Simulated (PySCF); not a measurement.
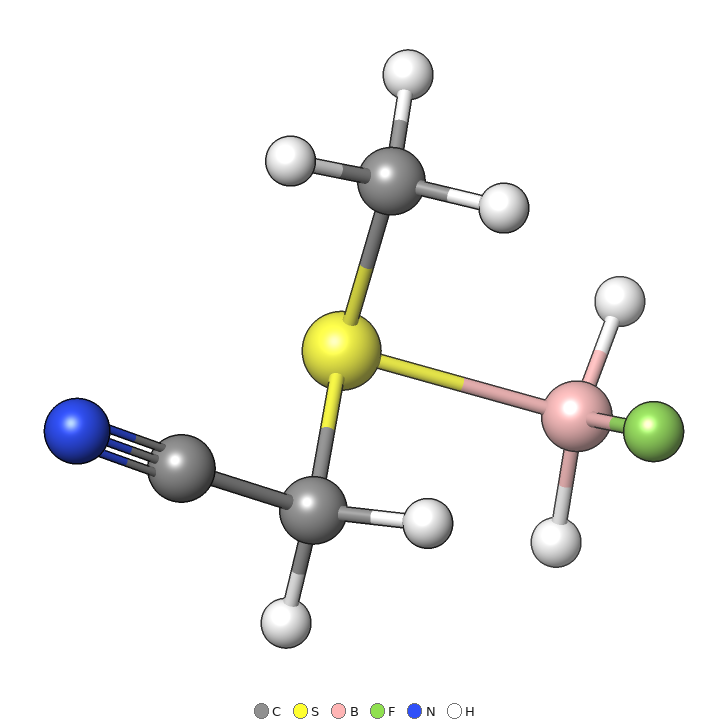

The geometry was computed by an optimisation with GFN2-xTB. No frequency run is at hand to confirm it as a minimum. Level of theory: CAM-B3LYP/def2-SVPD, gas phase (PySCF 2.14.0). Excitations: vertical, linear response.

> What is the HOMO energy (Kohn–Sham orbital)?

−9.96 eV.

> What is the lowest vertical singlet excitation?

6.28 eV.

> Give the LUMO energy (Kohn–Sham orbital) at this level.

0.02 eV.

> Estimate the dipole moment.

0.91 D.

The geometry is semi-empirical. Around B such bond lengths and angles can be off by a tenth of an ångström or more and by several degrees, and values that hang on the shape move with them.

The TDDFT CAM-B3LYP/def2-SVPD run behind this (14 atoms in its input) took 73 s of wall time on one thread (processor not recorded).
